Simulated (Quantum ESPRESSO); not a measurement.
# Band gap under strain: honeycomb PAs monolayer

Runs of a honeycomb PAs monolayer, by PBE in Quantum ESPRESSO; each point is a run of its own.

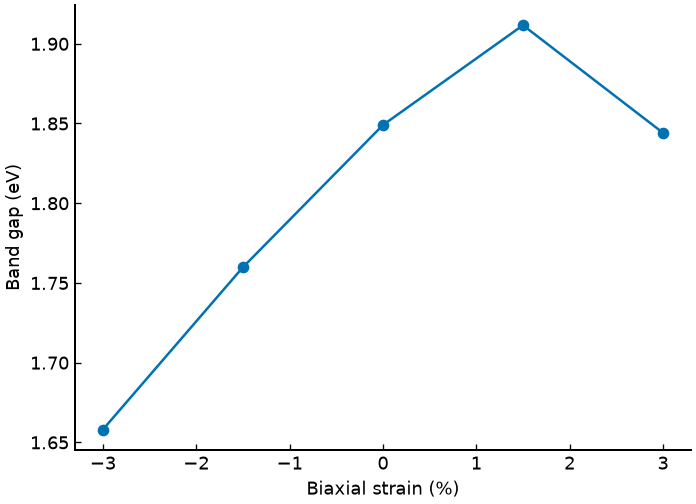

The gap is 1.85 eV in the starting cell, from which the strain counts, 1.66 eV at −3 % and 1.84 eV at +3 %. It is widest at 1.5 %. The gaps are taken between the mesh's k-points, so a finer mesh can make them a little smaller.

```
Biaxial strain (%)  Band gap (eV)
                −3           1.66
              −1.5           1.76
                 0           1.85
               1.5           1.91
                 3           1.84
```

Values given without a source come from calculations.

Measured cost: 1.9 min on 2 MPI ranks of Arm Neoverse V2, shared host (Quantum ESPRESSO, whole script of 5 runs, PBE, AsP, k-mesh 12×12×1, cutoff 40 Ry).

[This study's Quantum ESPRESSO runs used version 7.5.]
